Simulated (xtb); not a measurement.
# Molecular dynamics, with input and output: CH3ClGeO (charge +1)

The run: molecular dynamics of CH3ClGeO, charge +1, multiplicity 2. Method and program: GFN1-xTB (xtb 6.7.1).

The dynamics carries a metadynamics bias. The geometry was optimised with GFN2-xTB.

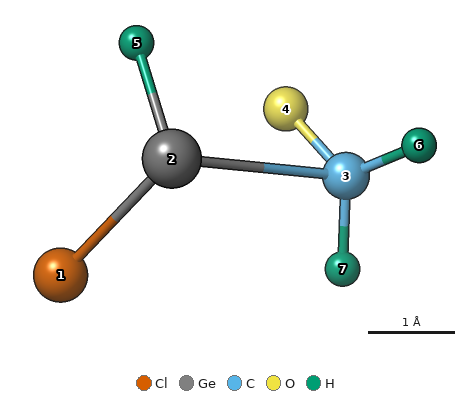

Fig. 1: The structure as given in the input (ball-and-stick view, seen on its broad side; atoms are numbered from 1 in the order of the input). Sticks mark near contacts. Bond lengths as drawn: Cl–Ge 2.15 Å, C–Ge 2.36 Å, C–H 1.10 Å, C–O 1.23 Å and Ge–H 1.61 Å.

Input file (coord)
```
$coord
     -4.801452042246      0.096912714575     -0.330042557392  cl
     -1.263391518428      1.977556815446     -0.962902387899  ge
      1.638290504840     -0.627647965855      1.215638139258  c
      1.283418835896     -1.649549493090     -0.848885762169  o
     -0.585357784912      0.733531210344     -3.654261672947  h
      3.402550153147      0.376938000901      1.632797070996  h
      0.441593090529     -1.036240769069      2.861107713646  h
$end
```

File .CHRG
```
1
```

File .UHF
```
1
```

File detailed.inp
```
$md
   temp=200
   time=0.1
   step=0.5
   dump=5.0
   hmass=1
   shake=0
   nvt=false
$metadyn
   kpush=0.035
   alp=1.0
$scc
   maxiterations=50
$wall
   potential=logfermi
   sphere: 9.1, all
$end
```

Machine: 1 thread of Arm Neoverse N1, 24 GiB of memory available, shared host.

Command:
```bash
xtb coord --acc 30 --input detailed.inp --gfn 1 --metadyn 10 --parallel 1 | tee xtb.out
```

The program's output
```
* xtb version 6.7.1
   ID    Z sym.   atoms
    1   17 cl     1
    2   32 ge     2
    3    6 c      3
    4    8 o      4
    5    1 h      5-7
spherical wallpotential with radius    4.8155131 Å

           -------------------------------------------------
          |                Calculation Setup                |
           -------------------------------------------------

          program call               : xtb coord --acc 30 --input detailed.inp --gfn 1 --metadyn 10 --parallel 1
          coordinate file            : coord
          omp threads                :                     1

molecular fragmentation (1/2 indicates fragments):
1111211
# atoms in fragment 1/2:     6     1
 fragment masses (1/2) :      138.11        1.01
CMA distance (Bohr)    :   3.259
constraining FC (au)   :  0.0500

           -------------------------------------------------
          |                 G F N 1 - x T B                 |
           -------------------------------------------------

      * Hamiltonian:
        H0-scaling (s, p, d)           1.850000    2.250000    2.000000
        zeta-weighting                 0.000000
      * Dispersion:
        s8                             2.400000
        a1                             0.630000
        a2                             5.000000
        s9                             0.000000
      * Repulsion:
        kExp                           1.500000
        rExp                           1.000000
      * Coulomb:
        alpha                          2.000000
        third order                    atomic
        anisotropic                    false
      * Halogen bond correction:
        rad-scale                      1.300000
        damping                        0.440000

          ...................................................
          :                      SETUP                      :
          :.................................................:
          :  # basis functions                  34          :
          :  # atomic orbitals                  32          :
          :  # shells                           16          :
          :  # electrons                        23          :
          :  # halogen bonds                     1          :
          :  max. iterations                    50          :
          :  Hamiltonian                  GFN1-xTB          :
          :  restarted?                      false          :
          :  GBSA solvation                  false          :
          :  PC potential                    false          :
          :  electronic temp.          300.0000000     K    :
          :  accuracy                   30.0000000          :
          :  -> integral cutoff          0.2000000E+02      :
          :  -> integral neglect         0.3000000E-06      :
          :  -> SCF convergence          0.3000000E-04 Eh   :
          :  -> wf. convergence          0.6000000E-03 e    :
          :  Broyden damping             0.4000000          :
          :  net charge                          1          :
          :  unpaired electrons                  1          :
          ...................................................

 iter      E             dE          RMSdq      gap      omega  full diag
   1    -13.6066812 -0.136067E+02  0.713E+00    2.80       0.0  T
   2    -13.4893746  0.117307E+00  0.573E+00    2.00       1.0  T
   3    -13.8365333 -0.347159E+00  0.255E+00    2.99       1.0  T
   4    -13.8574602 -0.209269E-01  0.162E+00    2.51       1.0  T
   5    -13.8952731 -0.378129E-01  0.421E-01    2.71       1.0  T
   6    -13.8956039 -0.330804E-03  0.220E-01    2.77       1.0  T
   7    -13.8958131 -0.209180E-03  0.893E-02    2.79       1.0  T
   8    -13.8958473 -0.342224E-04  0.513E-02    2.78       1.0  T
   9    -13.8958643 -0.169537E-04  0.118E-02    2.77       3.2  T
  10    -13.8958655 -0.120196E-05  0.215E-03    2.77      17.6  T
  11    -13.8958655 -0.346310E-07  0.242E-04    2.77     155.9  T

   *** convergence criteria satisfied after 11 iterations ***

         #    Occupation            Energy/Eh            Energy/eV
      -------------------------------------------------------------
         1        2.0000           -1.1197667             -30.4704
       ...           ...                  ...                  ...
         6        2.0000           -0.7722574             -21.0142
         7        2.0000           -0.7550382             -20.5456
         8        2.0000           -0.6792008             -18.4820
         9        2.0000           -0.6685272             -18.1916
        10        2.0000           -0.6623180             -18.0226
        11        2.0000           -0.6518242             -17.7370
        12        1.0000           -0.6160906             -16.7647 (HOMO)
        13                         -0.5142598             -13.9937 (LUMO)
        14                         -0.4419947             -12.0273
        15                         -0.3988760             -10.8540
        16                         -0.3719418             -10.1211
        17                         -0.3548754              -9.6567
       ...                                ...                  ...
        32                          0.3494980               9.5103
      -------------------------------------------------------------
                  HL-Gap            0.1018308 Eh            2.7710 eV
             Fermi-level           -0.5995663 Eh          -16.3150 eV

 SCC (total)                   0 d,  0 h,  0 min,  0.008 sec
 SCC setup                      ...        0 min,  0.000 sec (  1.337%)
 Dispersion                     ...        0 min,  0.000 sec (  0.443%)
 classical contributions        ...        0 min,  0.000 sec (  0.141%)
 integral evaluation            ...        0 min,  0.002 sec ( 22.613%)
 iterations                     ...        0 min,  0.003 sec ( 34.193%)
 molecular gradient             ...        0 min,  0.003 sec ( 39.023%)
 printout                       ...        0 min,  0.000 sec (  2.071%)

         :::::::::::::::::::::::::::::::::::::::::::::::::::::
         ::                     SUMMARY                     ::
         :::::::::::::::::::::::::::::::::::::::::::::::::::::
         :: total energy             -13.825599075355 Eh    ::
         :: gradient norm              0.064262760229 Eh/a0 ::
         :: HOMO-LUMO gap              2.770956185484 eV    ::
         ::.................................................::
         :: SCC energy               -13.895865492359 Eh    ::
         :: -> electrostatic           0.140322368775 Eh    ::
         :: repulsion energy           0.072519481832 Eh    ::
         :: dispersion energy         -0.002253064827 Eh    ::
         :: halogen bond corr.         0.000000000000 Eh    ::
         :: add. restraining           0.000000000000 Eh    ::
         :: total charge               1.000000000000 e     ::
         :::::::::::::::::::::::::::::::::::::::::::::::::::::

           -------------------------------------------------
          |                Property Printout                |
           -------------------------------------------------

    * Orbital Energies and Occupations

         #    Occupation            Energy/Eh            Energy/eV
      -------------------------------------------------------------
         1        2.0000           -1.1197667             -30.4704
         2        2.0000           -0.9950135             -27.0757
         3        2.0000           -0.8556384             -23.2831
         4        2.0000           -0.8264242             -22.4881
         5        2.0000           -0.8083593             -21.9966
         6        2.0000           -0.7722574             -21.0142
         7        2.0000           -0.7550382             -20.5456
         8        2.0000           -0.6792008             -18.4820
         9        2.0000           -0.6685272             -18.1916
        10        2.0000           -0.6623180             -18.0226
        11        2.0000           -0.6518242             -17.7370
        12        1.0000           -0.6160906             -16.7647 (HOMO)
        13                         -0.5142598             -13.9937 (LUMO)
        14                         -0.4419947             -12.0273
        15                         -0.3988760             -10.8540
        16                         -0.3719418             -10.1211
        17                         -0.3548754              -9.6567
        18                         -0.3395795              -9.2404
        19                         -0.3192999              -8.6886
        20                         -0.2832992              -7.7090
        21                         -0.2568794              -6.9900
        22                         -0.2546158              -6.9284
        23                         -0.2456089              -6.6834
       ...                                ...                  ...
        32                          0.3494980               9.5103
      -------------------------------------------------------------
                  HL-Gap            0.1018308 Eh            2.7710 eV
             Fermi-level           -0.5995663 Eh          -16.3150 eV

  Mulliken/CM5 charges         n(s)   n(p)   n(d)
     1      0.15734  0.16925   1.939  4.909 -0.005
     2      0.62639  0.56253   1.635  1.283  0.456
     3      0.36745  0.31159   1.064  2.569  0.000
     4     -0.40661 -0.48001   1.727  4.680  0.000
     5      0.11509  0.17391   0.885  0.000  0.000
     6      0.07821  0.13875   0.922  0.000  0.000
     7      0.06214  0.12398   0.938  0.000  0.000

Wiberg/Mayer (AO) data.
largest (>0.10) Wiberg bond orders for each atom

 ---------------------------------------------------------------------------
     #   Z sym  total        # sym  WBO       # sym  WBO       # sym  WBO
 ---------------------------------------------------------------------------
     1  17      1.744 --     2      1.605
     2  32      2.933 --     1      1.605     5      0.798     4      0.326
                             3      0.172
     3   6      3.805 --     4      1.692     7      0.941     6      0.941
                             2      0.172
     4   8      2.140 --     3      1.692     2      0.326
     5   1      0.962 --     2      0.798
     6   1      1.008 --     3      0.941
     7   1      1.015 --     3      0.941
 ---------------------------------------------------------------------------

Topologies differ in total number of bonds
Writing topology from bond orders to xtbtopo.mol

 dipole moment from electron density (au)
     X       Y       Z
  -0.6345   2.1808   0.3938  total (Debye):    5.859

           -------------------------------------------------
          | TOTAL ENERGY              -13.825599075355 Eh   |
          | GRADIENT NORM               0.064262760229 Eh/α |
          | HOMO-LUMO GAP               2.770956185484 eV   |
           -------------------------------------------------
           -------------------------------------------------
          |                  Meta Dynamics                  |
           -------------------------------------------------
 trajectories on xtb.trj or xtb.trj.<n>

 MD time /ps        :    0.10
 dt /fs             :    0.50
 SCC accuracy       :    2.00
 temperature /K     :  200.00
 max steps          :   200
 block length (av.) :  5000
 dumpstep(trj) /fs  :    5.00    10
 dumpstep(coords)/fs: 1000.00  2000
 H atoms mass (amu) :     1
 # deg. of freedom  :    21
 SHAKE off
 --- metadynamics parameter ---
 kpush  :    0.035
 alpha  :    1.000
 update :      10
         time (ps)    <Epot>      Ekin   <T>   T     Etot       error
      0    0.00      0.00000   0.0304    0.    0.   -13.79467   -0.0005
 average properties
 Epot               :  -13.756265566856223
 Epot (accurate SCC):  -13.824961806138900
 Ekin               :   4.1819320209791629E-002
 Etot               :  -13.714446246646432
 T                  :   1257.6675546212816
 normal exit of md()

------------------------------------------------------------------------
------------------------------------------------------------------------
 total:
 *  cpu-time:     0 d,  0 h,  0 min,  1.220 sec
 * ratio c/w:     1.000 speedup
 SCF:
 *  cpu-time:     0 d,  0 h,  0 min,  0.008 sec
 * ratio c/w:     0.997 speedup
 MD:
 *  cpu-time:     0 d,  0 h,  0 min,  1.205 sec
 * ratio c/w:     1.000 speedup
```

Standard error
```
normal termination of xtb
```

Trajectory as extended XYZ (Å, eV, eV/Å), 20 frames, from step=0 to step=19
```
7
Properties=species:S:1:pos:R:3 step=0 time_fs=0.0 energy=-376.19943
Cl   -2.5408    0.0513   -0.1746
Ge   -0.6686    1.0465   -0.5095
C     0.8669   -0.3321    0.6433
O     0.6792   -0.8729   -0.4492
H    -0.3098    0.3882   -1.9338
H     1.8006    0.1995    0.8640
H     0.2337   -0.5484    1.5140
7
Properties=species:S:1:pos:R:3 step=1 time_fs=5.0 energy=-375.73929
Cl   -2.5412    0.0520   -0.1697
Ge   -0.6715    1.0526   -0.5128
C     0.8444   -0.3396    0.6113
O     0.7182   -0.8908   -0.4456
H    -0.4637    0.3538   -1.7253
H     1.7659    0.0913    1.0466
H     0.1131   -0.3906    1.5447
7
Properties=species:S:1:pos:R:3 step=2 time_fs=10.0 energy=-375.79065
Cl   -2.5378    0.0543   -0.1639
Ge   -0.6777    1.0572   -0.5136
C     0.8273   -0.3571    0.6280
O     0.7564   -0.9082   -0.4457
H    -0.4901    0.3618   -1.8488
H     1.8063    0.0218    1.0765
H     0.0249   -0.2544    1.2936
7
Properties=species:S:1:pos:R:3 step=3 time_fs=15.0 energy=-375.55744
Cl   -2.5326    0.0596   -0.1562
Ge   -0.6878    1.0594   -0.5166
C     0.8399   -0.3783    0.6491
O     0.7931   -0.9234   -0.4423
H    -0.4203    0.5003   -2.0451
H     1.7818   -0.1003    1.0300
H    -0.2116   -0.1251    1.1739
7
Properties=species:S:1:pos:R:3 step=4 time_fs=20.0 energy=-375.83316
Cl   -2.5258    0.0675   -0.1476
Ge   -0.7008    1.0585   -0.5255
C     0.8296   -0.4109    0.6482
O     0.8273   -0.9336   -0.4262
H    -0.3281    0.8346   -1.9893
H     1.8478   -0.1791    1.1807
H    -0.0881   -0.0397    1.0579
7
Properties=species:S:1:pos:R:3 step=5 time_fs=25.0 energy=-375.89584
Cl   -2.5176    0.0766   -0.1393
Ge   -0.7167    1.0569   -0.5363
C     0.8596   -0.4414    0.6523
O     0.8584   -0.9480   -0.4168
H    -0.2073    1.2305   -1.8988
H     1.6703   -0.3498    1.3201
H    -0.0262    0.1278    1.1245
7
Properties=species:S:1:pos:R:3 step=6 time_fs=30.0 energy=-375.72075
Cl   -2.5094    0.0856   -0.1330
Ge   -0.7345    1.0566   -0.5458
C     0.8915   -0.4622    0.6784
O     0.8846   -0.9648   -0.4172
H    -0.0739    1.5928   -1.9519
H     1.6668   -0.6068    1.5273
H     0.0422    0.2446    1.1265
7
Properties=species:S:1:pos:R:3 step=7 time_fs=35.0 energy=-375.75518
Cl   -2.5031    0.0929   -0.1295
Ge   -0.7510    1.0601   -0.5571
C     0.9316   -0.4983    0.7255
O     0.9069   -0.9674   -0.4003
H    -0.0898    1.8148   -1.9011
H     1.6018   -0.8937    1.4959
H     0.2602    0.2707    0.9723
7
Properties=species:S:1:pos:R:3 step=8 time_fs=40.0 energy=-375.92945
Cl   -2.5008    0.0977   -0.1289
Ge   -0.7646    1.0684   -0.5707
C     0.9922   -0.5766    0.7500
O     0.9256   -0.9554   -0.3660
H    -0.3001    1.8679   -1.7586
H     1.5554   -1.1916    1.4803
H     0.3972    0.4932    0.9628
7
Properties=species:S:1:pos:R:3 step=9 time_fs=45.0 energy=-376.30717
Cl   -2.5040    0.1000   -0.1306
Ge   -0.7754    1.0790   -0.5825
C     1.0543   -0.6508    0.7884
O     0.9385   -0.9427   -0.3460
H    -0.6253    1.9196   -1.7787
H     1.4850   -1.3668    1.5525
H     0.7378    0.4504    1.0477
7
Properties=species:S:1:pos:R:3 step=10 time_fs=50.0 energy=-376.42212
Cl   -2.5118    0.1002   -0.1331
Ge   -0.7840    1.0906   -0.5931
C     1.1277   -0.7176    0.8469
O     0.9446   -0.9355   -0.3426
H    -0.9991    2.0215   -1.9625
H     1.3472   -1.4456    1.5969
H     1.1735    0.2624    1.2880
7
Properties=species:S:1:pos:R:3 step=11 time_fs=55.0 energy=-376.21373
Cl   -2.5227    0.0982   -0.1347
Ge   -0.7920    1.1055   -0.6081
C     1.2103   -0.7927    0.8779
O     0.9470   -0.9198   -0.3117
H    -1.3176    1.9660   -1.9313
H     1.2302   -1.6858    1.6345
H     1.5413    0.1986    1.5024
7
Properties=species:S:1:pos:R:3 step=12 time_fs=60.0 energy=-376.33992
Cl   -2.5351    0.0936   -0.1342
Ge   -0.8012    1.1229   -0.6277
C     1.3021   -0.8796    0.9090
O     0.9505   -0.8878   -0.2422
H    -1.4728    1.8028   -1.7035
H     1.1016   -1.7799    1.4379
H     1.7743   -0.1104    1.3893
7
Properties=species:S:1:pos:R:3 step=13 time_fs=65.0 energy=-376.38371
Cl   -2.5484    0.0857   -0.1303
Ge   -0.8100    1.1386   -0.6463
C     1.3839   -0.9989    0.9223
O     0.9479   -0.8380   -0.1751
H    -1.5991    1.8447   -1.7148
H     1.0320   -1.9624    1.4341
H     2.1374   -0.1973    1.3871
7
Properties=species:S:1:pos:R:3 step=14 time_fs=70.0 energy=-376.60415
Cl   -2.5604    0.0756   -0.1235
Ge   -0.8205    1.1531   -0.6652
C     1.4749   -1.1234    0.9443
O     0.9378   -0.7760   -0.1164
H    -1.6097    2.0245   -1.8504
H     1.1465   -1.9752    1.5218
H     2.2942   -0.5487    1.3557
7
Properties=species:S:1:pos:R:3 step=15 time_fs=75.0 energy=-376.71598
Cl   -2.5686    0.0656   -0.1156
Ge   -0.8358    1.1681   -0.6872
C     1.5467   -1.2296    0.9264
O     0.9355   -0.7210   -0.0287
H    -1.3690    2.1085   -1.8059
H     1.2310   -2.0530    1.6147
H     2.5483   -0.9007    1.3533
7
Properties=species:S:1:pos:R:3 step=16 time_fs=80.0 energy=-376.80538
Cl   -2.5717    0.0579   -0.1085
Ge   -0.8545    1.1819   -0.7095
C     1.6098   -1.3194    0.8903
O     0.9515   -0.6835    0.0950
H    -1.0360    2.1770   -1.7239
H     1.1765   -2.1284    1.5285
H     2.7249   -1.1406    1.1789
7
Properties=species:S:1:pos:R:3 step=17 time_fs=85.0 energy=-376.66343
Cl   -2.5700    0.0542   -0.1040
Ge   -0.8743    1.1916   -0.7281
C     1.6735   -1.4043    0.8625
O     0.9777   -0.6516    0.2288
H    -0.7839    2.3873   -1.8182
H     1.1097   -2.1895    1.3599
H     2.7273   -1.3605    0.8267
7
Properties=species:S:1:pos:R:3 step=18 time_fs=90.0 energy=-376.43697
Cl   -2.5644    0.0552   -0.1031
Ge   -0.8939    1.2012   -0.7463
C     1.7080   -1.4933    0.8212
O     1.0059   -0.6099    0.3590
H    -0.6582    2.4474   -1.8169
H     1.1894   -2.3661    1.3324
H     2.8843   -1.5704    0.5543
7
Properties=species:S:1:pos:R:3 step=19 time_fs=95.0 energy=-376.45034
Cl   -2.5562    0.0607   -0.1058
Ge   -0.9121    1.2110   -0.7642
C     1.7376   -1.5793    0.7552
O     1.0476   -0.5785    0.4970
H    -0.7077    2.3211   -1.6939
H     1.4445   -2.4450    1.3267
H     2.6853   -1.7429    0.4214
```

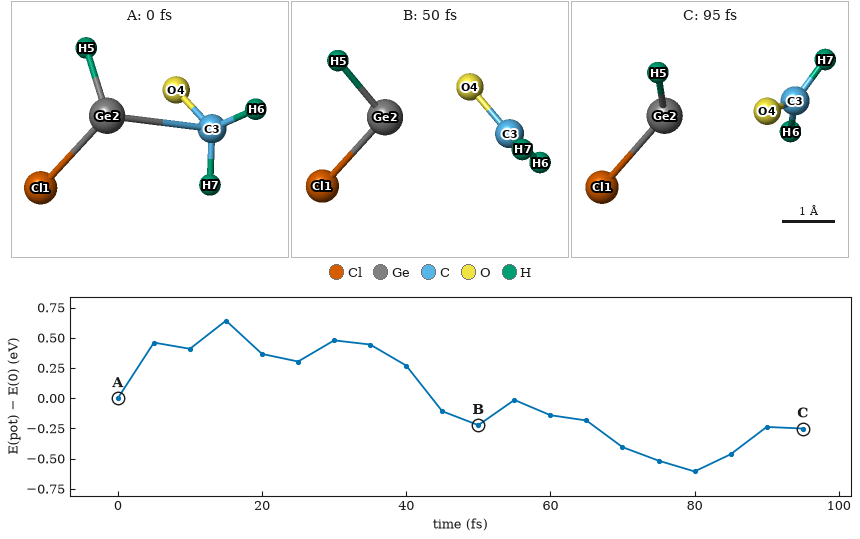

Fig. 2: Frames of the molecular dynamics (ball-and-stick, seen on its broad side) above the curves, on which the letters mark them. The trajectory kept here has 20 frames over 95 fs. The potential energy ends 0.251 eV below its first value. After an unweighted best fit of the last frame on the first, the root-mean-square displacement is 1.44 Å.

Key numbers

- outcome: finished
- trajectory: 20 frames kept, 95 fs
- electrons treated: 23
- potential energy (a single point apart from the frames shown): −13.825599 hartree
- dispersion energy (a single point apart from the frames shown): −0.002253 hartree
- basis functions (a single point apart from the frames shown): 34
- wall time: 1.3 s
- peak memory: 0.072 GiB

Remarks

These settings are looser than, or depart from, a standard set-up, so the numbers are not reference values for this system. So short a trajectory is not equilibrated.
